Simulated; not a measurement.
# MoS2/WS2: band offsets and transmission through a thin layer

Aim: the band alignment of MoS2/WS2 and what a thin layer of the second crystal passes. The lead is MoS2 3R layers and the layer set into it WS2 3R layers, on a common net of side 3.17 Å (+0.0 % and +0.0 % against typed lattice constants near PBE's). Layer spacings come from each crystal relaxed along the normal on that net, and the joins take the mean spacing. The first steps treat the bulk crystals alone.

Calculated with an electronic-structure code; PBE+D3(BJ) DFT, plane waves, PAW files, in the first sound run; inputs show where later runs differ.

### 1. The starting structure

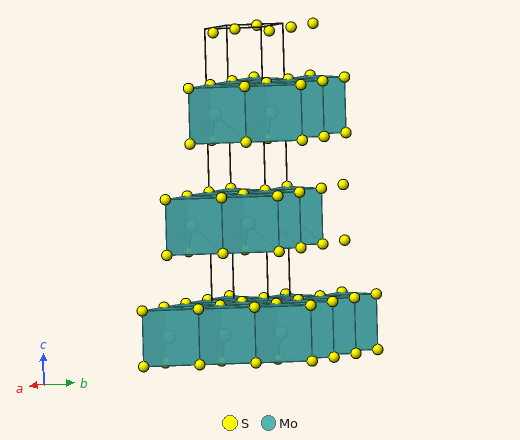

Start, viewed slightly off an axis; sulfur yellow, molybdenum teal. 3×2×1 cells are drawn. Bonds to atoms that aren't drawn are left out. Some periodic images of atoms are drawn too.

### 2. Relaxing along the normal, crystal MoS2 3R layers

The crystal is held to the common net and relaxed along the normal.

The input, input.yaml:

```yaml
crystal:
  lattice:
    - [3.17, 0.0, 0.0]
    - [-1.585, 2.74530053, 0.0]
    - [0.0, 0.0, 18.4]
  atoms:
    - { symbol: S, position: [0.3333333333, 0.6666666667, 0.0] }
    - { symbol: Mo, position: [0.0, 0.0, 0.0847826087] }
    - { symbol: S, position: [0.3333333333, 0.6666666667, 0.1695652174] }
    - { symbol: S, position: [0.0, 0.0, 0.3333333333] }
    - { symbol: Mo, position: [0.6666666667, 0.3333333333, 0.418115942] }
    - { symbol: S, position: [0.0, 0.0, 0.5028985507] }
    - { symbol: S, position: [0.6666666667, 0.3333333333, 0.6666666667] }
    - { symbol: Mo, position: [0.3333333333, 0.6666666667, 0.7514492754] }
    - { symbol: S, position: [0.6666666667, 0.3333333333, 0.8362318841] }
kpoints:
  mp_grid: { grid: [8, 8, 2] }
scf:
  occupations: { method: fixed }
  max_iter: 120
hamiltonian:
  xc: pbe
  dispersion: d3bj
output: {}
relax:
  f_tol: 0.01
  max_steps: 40
  cell: { fix: [a, b, angles] }
```

On the command line:

```sh
dft run input.yaml --threads 8 --pin off --max-ram 20480MiB --backend cpu --events-out ev --progress --plain --runs-dir out
```

Numbers of over 12 decimals in the logs are rounded to 6 here.

What it wrote:

```text
Engine: dft, x86_64-unknown-linux-gnu
Pseudopotentials: kind: paw
Pseudopotential: S, paw, valence charge 6, recommended cutoff 420 eV (normal), S.paw
Pseudopotential: Mo, paw, valence charge 14, recommended cutoff 420 eV (normal), Mo.paw
Functional definition: PBE
  parameter kappa = 0.804
  parameter beta = 0.066725
  exchange = pbe_x(kappa = kappa, mu = beta*pi^2/3)
  correlation = pbe_c(beta = beta)
Crystal: 9 atoms, lattice volume = 160.128 Å³
Basis set: ecut = 420 eV, 3157 PW (Γ), exchange–correlation on 48×48×250 points (8 copies of the dense FFT grid, shifted against one another)
Bands: 48, of which v1, the nominal top of the filled ones, is band 39 counted from 1 (38 counted from 0)
Symmetry: 18 space group operations
Space group: R3m (ITA 160), of the structure as read, at distance tolerance 5.4e-5 Å
k-points: 20 of 128 (time reversal used)
Non-local potential: S, projectors of the file, l = 0: 2, l = 1: 2, l = 2: 2
Non-local potential: Mo, projectors of the file, l = 0: 3, l = 1: 2, l = 2: 2, l = 3: 1
PAW form: soft (Blöchl's): semilocal exchange-correlation on the pseudo side does not see the compensation charge
PAW one-centre angular grid: S, 110 points (default); XC on 64 Gauss nodes
PAW one-centre angular grid: Mo, 590 points (default); XC on 64 Gauss nodes
Initial density: superposition of atomic densities (neutral atoms: chi_scale 0, normalization atom), corrected by the library's trained network
Initial wavefunctions: pseudopotential atomic-orbital guess
Functional: x = pbe(κ = 0.804, μ = 0.219515), c = pbe(β = 0.066725)
SCF iter   1: F=—  HF=-20292.106660 eV  |F-HF|=—  |Δ(HF+E_count)|=         —  Δρ=5.44e-3  dr2=1.22e-2  ethr=1.77e-3  ⟨swp⟩=5.0  Hψ=3184  notcnv=0  defer=102
preconditioner: auto → Resta (q_TF=auto, 2.420 Å⁻¹)  ε∞=8.7  [insulator: Δε(μ)=0.984 eV  Ē_g=7.777 eV  n_scr=44 (ndim 8)  ℏωp=21.6 eV  f_vac=0.014  ε∞_Penn≈8.7]
SCF iter   2: F=—  HF=-20292.120705 eV  |F-HF|=—  |Δ(HF+E_count)|=   1.40e-2  Δρ=3.12e-3  dr2=3.73e-3  ethr=1.56e-5  ⟨swp⟩=2.0  Hψ=1707  notcnv=0  defer=133
SCF iter   3: F=—  HF=-20292.128062 eV  |F-HF|=—  |Δ(HF+E_count)|=   7.36e-3  Δρ=4.98e-4  dr2=9.51e-4  ethr=4.79e-6  ⟨swp⟩=2.0  Hψ=1433  notcnv=0  defer=133
SCF iter   4: F=—  HF=-20292.127995 eV  |F-HF|=—  |Δ(HF+E_count)|=   6.66e-5  Δρ=1.19e-4  dr2=1.59e-5  ethr=1.22e-6  ⟨swp⟩=2.0  Hψ=1248  notcnv=0  defer=83
SCF iter   5: F=—  HF=-20292.127777 eV  |F-HF|=—  |Δ(HF+E_count)|=   2.18e-4  Δρ=5.48e-5  dr2=4.71e-6  ethr=2.04e-8  ⟨swp⟩=2.0  Hψ=1341  notcnv=0  defer=53
SCF iter   6: F=-20292.127782 eV  HF=-20292.127782 eV  |F-HF|=6.12e-8  |Δ(HF+E_count)|=   4.64e-6  Δρ=8.32e-6  dr2=8.50e-8  ethr=1.28e-10  ⟨swp⟩=4.0  Hψ=4332  notcnv=0
SCF 1 converged in 6 iterations: F = -20292.127782 eV  dr2 = 8.50e-8
  greatest PAW one-centre occupation: 0.998 electrons in one spin orbital (limit 2), on the Mo atom at site 7 (counted from 0), in its partial waves of l = 0
relax step   1: F+E_penalty+E_count = -20292.12778200 eV  Δ(F+E_penalty+E_count) = +0.000e0 eV  max|allowed force component| = 2.865e-2 eV/Å  Δτ_max = 0.0000 Å  P = -1.436 GPa  Ω = 160.128 Å³  fix = [a, b, alpha, beta, gamma]  reactions: a -1.679, b -1.679 GPa  (6 SCF iters, dr2 threshold 1.00e-7 eV, accepted)
Crystal: 9 atoms, lattice volume = 154.187 Å³
Basis set: ecut = 420 eV, 3023 PW (Γ), exchange–correlation on 48×48×250 points (8 copies of the dense FFT grid, shifted against one another)
Initial density: handed on by an earlier stage of this run
Initial wavefunctions: those handed on with the density
iter 1 solved again at ethr=4.29e-5 eV; its pass at ethr=3.10e-3 eV (dr2=3.35e-2 eV) is discarded
SCF iter   1: F=—  HF=-20292.144855 eV  |F-HF|=—  |Δ(HF+E_count)|=         —  Δρ=5.21e-3  dr2=3.36e-2  ethr=4.29e-5  ⟨swp⟩=2.9  Hψ=4322  notcnv=0  defer=50
automatic band count: iteration 1 solves 44 bands in place of 48: the levels show a gap, and the empty bands left out lie too high to hold charge; the band table lists the bands solved (type scf.n_extra_bands for more)
preconditioner: auto → Resta (q_TF=auto, 2.435 Å⁻¹)  ε∞=9.7  [insulator: Δε(μ)=0.763 eV  Ē_g=7.450 eV  n_scr=42 (ndim 8)  ℏωp=22.0 eV  f_vac=0.003  ε∞_Penn≈9.7]
SCF iter   2: F=—  HF=-20292.139849 eV  |F-HF|=—  |Δ(HF+E_count)|=   5.01e-3  Δρ=2.66e-3  dr2=8.59e-3  ethr=4.29e-5  ⟨swp⟩=2.1  Hψ=1247  notcnv=0  defer=55
SCF iter   3: F=—  HF=-20292.139073 eV  |F-HF|=—  |Δ(HF+E_count)|=   7.77e-4  Δρ=1.32e-3  dr2=2.26e-3  ethr=1.10e-5  ⟨swp⟩=2.2  Hψ=1197  notcnv=0  defer=54
SCF iter   4: F=—  HF=-20292.139116 eV  |F-HF|=—  |Δ(HF+E_count)|=   4.32e-5  Δρ=2.24e-4  dr2=1.30e-4  ethr=2.90e-6  ⟨swp⟩=2.0  Hψ=1299  notcnv=0  defer=52
SCF iter   5: F=—  HF=-20292.138964 eV  |F-HF|=—  |Δ(HF+E_count)|=   1.52e-4  Δρ=6.12e-5  dr2=1.51e-5  ethr=1.67e-7  ⟨swp⟩=2.0  Hψ=1354  notcnv=0  defer=38
SCF iter   6: F=-20292.138971 eV  HF=-20292.138971 eV  |F-HF|=1.67e-7  |Δ(HF+E_count)|=   6.66e-6  Δρ=1.20e-5  dr2=2.69e-7  ethr=1.15e-9  ⟨swp⟩=4.0  Hψ=3812  notcnv=0
SCF 2 converged in 6 iterations: F = -20292.138971 eV  dr2 = 2.69e-7
relax step   2: F+E_penalty+E_count = -20292.13897070 eV  Δ(F+E_penalty+E_count) = -1.119e-2 eV  max|allowed force component| = 7.004e-2 eV/Å  Δτ_max = 0.0593 Å  P = -0.925 GPa  Ω = 154.187 Å³  energy of the carried Pulay correction = +6.880e-4 eV  fix = [a, b, alpha, beta, gamma]  reactions: a -1.488, b -1.488 GPa  (6 SCF iters, dr2 threshold 9.00e-7 eV, accepted)
Crystal: 9 atoms, lattice volume = 156.446 Å³
Basis set: ecut = 420 eV, 3049 PW (Γ), exchange–correlation on 48×48×250 points (8 copies of the dense FFT grid, shifted against one another)
iter 1 solved again at ethr=8.01e-6 eV; its pass at ethr=3.10e-3 eV (dr2=6.25e-3 eV) is discarded
SCF iter   1: F=—  HF=-20292.144589 eV  |F-HF|=—  |Δ(HF+E_count)|=         —  Δρ=2.23e-3  dr2=6.50e-3  ethr=8.01e-6  ⟨swp⟩=3.2  Hψ=4257  notcnv=0  defer=53
automatic band count: iteration 1 solves 44 bands in place of 48: the levels show a gap, and the empty bands left out lie too high to hold charge; the band table lists the bands solved (type scf.n_extra_bands for more)
preconditioner: auto → Resta (q_TF=auto, 2.429 Å⁻¹)  ε∞=9.6  [insulator: Δε(μ)=0.862 eV  Ē_g=7.422 eV  n_scr=42 (ndim 8)  ℏωp=21.8 eV  f_vac=0.010  ε∞_Penn≈9.6]
SCF iter   2: F=—  HF=-20292.143633 eV  |F-HF|=—  |Δ(HF+E_count)|=   9.56e-4  Δρ=1.13e-3  dr2=1.61e-3  ethr=8.01e-6  ⟨swp⟩=2.1  Hψ=1273  notcnv=0  defer=55
SCF iter   3: F=—  HF=-20292.143486 eV  |F-HF|=—  |Δ(HF+E_count)|=   1.47e-4  Δρ=5.62e-4  dr2=4.16e-4  ethr=2.06e-6  ⟨swp⟩=2.5  Hψ=1220  notcnv=0  defer=36
SCF iter   4: F=—  HF=-20292.143514 eV  |F-HF|=—  |Δ(HF+E_count)|=   2.78e-5  Δρ=9.82e-5  dr2=2.39e-5  ethr=5.33e-7  ⟨swp⟩=2.1  Hψ=1341  notcnv=0  defer=23
SCF iter   5: F=—  HF=-20292.143299 eV  |F-HF|=—  |Δ(HF+E_count)|=   2.15e-4  Δρ=2.85e-5  dr2=3.85e-6  ethr=3.07e-8  ⟨swp⟩=2.0  Hψ=1372  notcnv=0  defer=22
SCF iter   6: F=-20292.143300 eV  HF=-20292.143300 eV  |F-HF|=3.44e-8  |Δ(HF+E_count)|=   1.29e-6  Δρ=5.18e-6  dr2=5.07e-8  ethr=3.93e-10  ⟨swp⟩=4.0  Hψ=3707  notcnv=0
SCF 3 converged in 6 iterations: F = -20292.143300 eV  dr2 = 5.07e-8
relax step   3: F+E_penalty+E_count = -20292.14329994 eV  Δ(F+E_penalty+E_count) = -4.329e-3 eV  max|allowed force component| = 4.724e-2 eV/Å  Δτ_max = 0.0264 Å  P = -0.856 GPa  Ω = 156.446 Å³  energy of the carried Pulay correction = +4.233e-4 eV  fix = [a, b, alpha, beta, gamma]  reactions: a -1.391, b -1.391 GPa  (6 SCF iters, dr2 threshold 3.07e-7 eV, accepted)
[...]
relax step   4: F+E_penalty+E_count = -20292.14369944 eV  Δ(F+E_penalty+E_count) = -3.995e-4 eV  max|allowed force component| = 3.074e-3 eV/Å  Δτ_max = 0.0050 Å  P = -0.986 GPa  Ω = 156.127 Å³  energy of the carried Pulay correction = +4.605e-4 eV  fix = [a, b, alpha, beta, gamma]  reactions: a -1.479, b -1.479 GPa  (5 SCF iters, dr2 threshold 1.39e-7 eV, accepted)
Basis set: ecut = 420 eV, 3035 PW (Γ), exchange–correlation on 48×48×240 points (8 copies of the dense FFT grid, shifted against one another)
Initial wavefunctions: pseudopotential atomic-orbital guess (no wavefunctions were taken with the density)
iter 1 solved again at ethr=8.73e-8 eV; its pass at ethr=3.10e-3 eV (dr2=6.81e-5 eV) is discarded
SCF iter   1: F=—  HF=-20292.143359 eV  |F-HF|=—  |Δ(HF+E_count)|=         —  Δρ=4.42e-5  dr2=4.83e-7  ethr=8.73e-8  ⟨swp⟩=3.7  Hψ=5944  notcnv=0  defer=134
preconditioner: auto → Resta (q_TF=auto, 2.430 Å⁻¹)  ε∞=8.8  [insulator: Δε(μ)=0.844 eV  Ē_g=7.803 eV  n_scr=42 (ndim 8)  ℏωp=21.8 eV  f_vac=0.009  ε∞_Penn≈8.8]
SCF iter   2: F=—  HF=-20292.143225 eV  |F-HF|=—  |Δ(HF+E_count)|=   1.34e-4  Δρ=2.30e-5  dr2=1.29e-7  ethr=6.20e-10  ⟨swp⟩=2.0  Hψ=1465  notcnv=0  defer=105
SCF iter   3: F=—  HF=-20292.143225 eV  |F-HF|=—  |Δ(HF+E_count)|=   1.27e-7  Δρ=2.85e-6  dr2=2.47e-8  ethr=1.65e-10  ⟨swp⟩=2.0  Hψ=1663  notcnv=0  defer=105
SCF iter   4: F=—  HF=-20292.143225 eV  |F-HF|=—  |Δ(HF+E_count)|=   1.35e-9  Δρ=1.26e-6  dr2=2.92e-9  ethr=3.17e-11  ⟨swp⟩=2.0  Hψ=1259  notcnv=0  defer=105
SCF iter   5: F=—  HF=-20292.143225 eV  |F-HF|=—  |Δ(HF+E_count)|=   2.14e-9  Δρ=4.07e-7  dr2=7.93e-10  ethr=3.74e-12  ⟨swp⟩=2.0  Hψ=1338  notcnv=0  defer=105
SCF iter   6: F=-20292.143225 eV  HF=-20292.143225 eV  |F-HF|=7.28e-12  |Δ(HF+E_count)|=  5.28e-10  Δρ=1.66e-7  dr2=8.45e-11  ethr=1.00e-12  ⟨swp⟩=3.0  Hψ=3654  notcnv=0
SCF 5 converged in 6 iterations: F = -20292.143225 eV  dr2 = 8.45e-11
relax step   5: F+E_penalty+E_count = -20292.14322489 eV  Δ(F+E_penalty+E_count) = +4.745e-4 eV  max|allowed force component| = 3.117e-3 eV/Å  Δτ_max = 0.0000 Å  P = -0.985 GPa  Ω = 156.127 Å³  fix = [a, b, alpha, beta, gamma]  reactions: a -1.478, b -1.478 GPa  stress off target by 1.35e-4 GPa on what of the cell is left free  SCF on the basis re-selected at this cell (its energy is not comparable with the rows above)  (6 SCF iters)
basis re-selected at this cell: Δ(F+E_penalty+E_count) = +4.745e-4 eV, ΔP = +0.001 GPa vs the last step (what re-selecting the basis moved, of the pressure what is left beyond the Pulay correction that the steps carried, after the strain that the cell walked since its last selection, with what the two solves' SCF thresholds leave and, on support functions, any second-order correction that the steps lacked; it is no measure of the basis error at this ecutwfc). The dense FFT grid was sized anew with the basis: this SCF ran on 24×24×120 points, the steps before it on 24×24×125, so part of this shift can come from that change (see relax.cell in the input reference). [rest of the remark cut]
SCF converged after 6 iterations
Free energy (F): -20292.143225 eV
Harris-Foulkes:  -20292.143225 eV  (|F-HF|=7.28e-12)
Internal energy: -20292.143225 eV  (E = F + TS)
E sigma→0 (E₀):  -20292.143225 eV
Fermi energy:    11.550866 eV
--- Per-component energies (eV) ---
  E_band       = -432.122198
  E_kinetic    = 1970.006984
  E_local      = -5547.433311  (includes V_loc(G=0)·N_el)
  E_nonlocal   = 597.811065
  E_hartree    = 2112.008107
  E_xc         = -1136.465028
  E_vxc        = -1216.361618  (∫ρ·V_xc dr)
  E_paw        = -13204.698334  (= ΣΔE_a)
  E_vpaw       = -460.161053  (= ΣTr[D̂ρ^β])
  E_aug_tail   = 0.000120  (compensation charges beyond the density's cutoff)
  E_ewald      = -5079.441937
  E_disp       = -3.930892  (pairwise vdW)
  E_smearing   = -0.000000  (= −TS)
  E_closure    = -0.000000  (closes the sum)
  Σ components = -20292.143225   (vs F -20292.143225, Δ=0.00e0)
--- Forces (eV/Å), atoms counted from 1 ---
  atom   1  S      0.00000000     0.00000000    -0.00237832
  atom   2  Mo    -0.00000000     0.00000000     0.00311692
  atom   3  S     -0.00000000    -0.00000000    -0.00073965
  atom   4  S      0.00000000    -0.00000000    -0.00237832
  atom   5  Mo     0.00000000     0.00000000     0.00311692
  atom   6  S      0.00000000    -0.00000000    -0.00073965
  atom   7  S      0.00000000    -0.00000000    -0.00237832
  atom   8  Mo     0.00000000    -0.00000000     0.00311692
  atom   9  S      0.00000000    -0.00000000    -0.00073965
  max |Σ_I F_I| component: 3.14e-6 eV/Å
--- Stress (GPa, compression-positive) ---
       -1.478000       0.000000      -0.000000
        0.000000      -1.478000       0.000000
       -0.000000       0.000000      -0.000135
  P = ⅓ Tr σ = -0.9854 GPa (-9.854 kbar)
--- Relaxed structure (4 steps of the walk, 4 accepted, 1 SCFs on fresh bases) ---
  F+E_penalty+E_count = -20292.14322489 eV   max|allowed force component| = 3.117e-3 eV/Å   (the final SCF, on the basis selected at the relaxed cell)
  cell:  # Å, volume = 156.1265 Å³
    - [3.170000, 0, 0]
    - [-1.585000, 2.745301, 0]
    - [0, 0, 17.940209]
  atoms:
    - { symbol: S, position: [0.333333, 0.666667, -0.00203567] }
    - { symbol: Mo, position: [0, 0, 0.084751] }
    - { symbol: S, position: [0.333333, 0.666667, 0.171633] }
    - { symbol: S, position: [0, 0, 0.331298] }
    - { symbol: Mo, position: [0.666667, 0.333333, 0.418084] }
    - { symbol: S, position: [0, 0, 0.504966] }
    - { symbol: S, position: [0.666667, 0.333333, 0.664631] }
    - { symbol: Mo, position: [0.333333, 0.666667, 0.751417] }
    - { symbol: S, position: [0.666667, 0.333333, 0.838300] }
```

Run time: 10 s. Hardware: 8 threads of Intel Xeon at 2.70GHz, shared host; peak memory 0.69 GiB.

The steps of the relaxation:

```
step  energy less that of the first step (eV)  largest force component (eV/Å)  pressure (GPa)  volume (Å³)
   1                                   0.0000                          0.0286           -1.44       160.13
   2                                  -0.0112                          0.0700           -0.92       154.19
   3                                  -0.0155                          0.0472           -0.86       156.45
   4                                  -0.0159                          0.0031           -0.99       156.13
  5*                                  -0.0154                          0.0031           -0.99       156.13
```

Relaxation steps marked * repeat the geometry before them on a plane-wave basis chosen anew for their cell, so energy and pressure can jump there.

The run keeps the 18 symmetry operations that it works with, so distortions that break them were not tested.

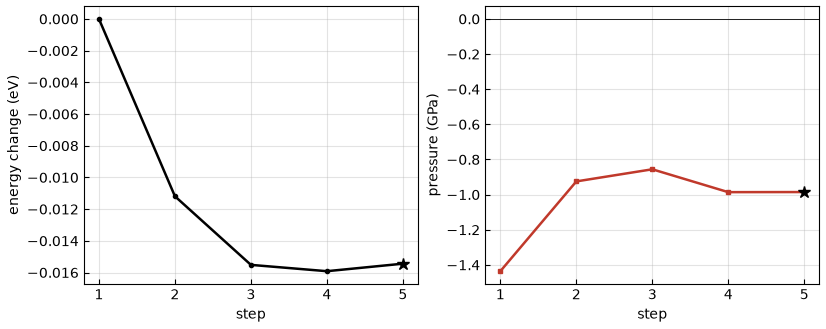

Energy and pressure along the relaxation. Stars mark steps on a basis chosen anew.

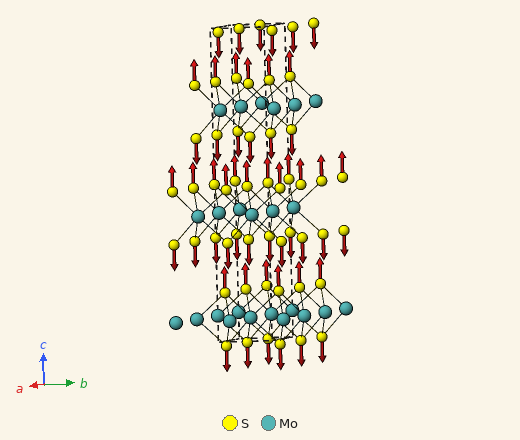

Displacements in the relaxation, exaggerated, measured against the changing cell; the longest in the cell stands for 0.04 Å. Bonds to atoms that aren't drawn are left out. 3×2×1 cells are drawn. Some periodic images of atoms are drawn too.

```
conventional cell, symmetrised  before   after  change
                         a (Å)   3.170   3.170  +0.0 %
                         b (Å)   3.170   3.170  +0.0 %
                         c (Å)  18.400  17.940  -2.5 %
              volume (Å³/atom)   17.79   17.35  -2.5 %
```

The atoms that moved most (Å, as changes of fractional coordinates times the final cell):

```
atom     dx     dy      dz  length
  S3  0.000  0.000   0.037   0.037
  S9  0.000  0.000   0.037   0.037
  S6  0.000  0.000   0.037   0.037
  S4  0.000  0.000  -0.037   0.037
  S1  0.000  0.000  -0.037   0.037
  S7  0.000  0.000  -0.037   0.037
```

Final coordinates:

```cif
data_structure
_symmetry_space_group_name_H-M 'P 1'
_symmetry_Int_Tables_number 1
_cell_length_a 3.1700
_cell_length_b 3.1700
_cell_length_c 17.9402
_cell_angle_alpha 90.000
_cell_angle_beta 90.000
_cell_angle_gamma 120.000
_cell_volume 156.13
loop_
_atom_site_label
_atom_site_type_symbol
_atom_site_fract_x
_atom_site_fract_y
_atom_site_fract_z
_atom_site_occupancy
S1 S 0.33333 0.66667 0.99796 1
Mo2 Mo 0.00000 0.00000 0.08475 1
S3 S 0.33333 0.66667 0.17163 1
S4 S 0.00000 0.00000 0.33130 1
Mo5 Mo 0.66667 0.33333 0.41808 1
S6 S 0.00000 0.00000 0.50497 1
S7 S 0.66667 0.33333 0.66463 1
Mo8 Mo 0.33333 0.66667 0.75142 1
S9 S 0.66667 0.33333 0.83830 1
```

Numbers from this step:

| Property | Result |
| --- | --- |
| free energy | -20292.1432 eV |
| Fermi energy | 11.55 eV |
| pressure | -0.9854 GPa |

The relaxation ends with a largest force component of 0.0031 eV/Å.

[end of part 1 of 6]

[Logs are printed without paths, hosts, clocks, repeated set-up lines and the standing remarks that a program may print on its own settings, such as how far it seeks lower states.]

[Hosts, paths, dates, database ids (printed as entryN), source tags and the programs' standing remarks are cut or masked in the printed files.]
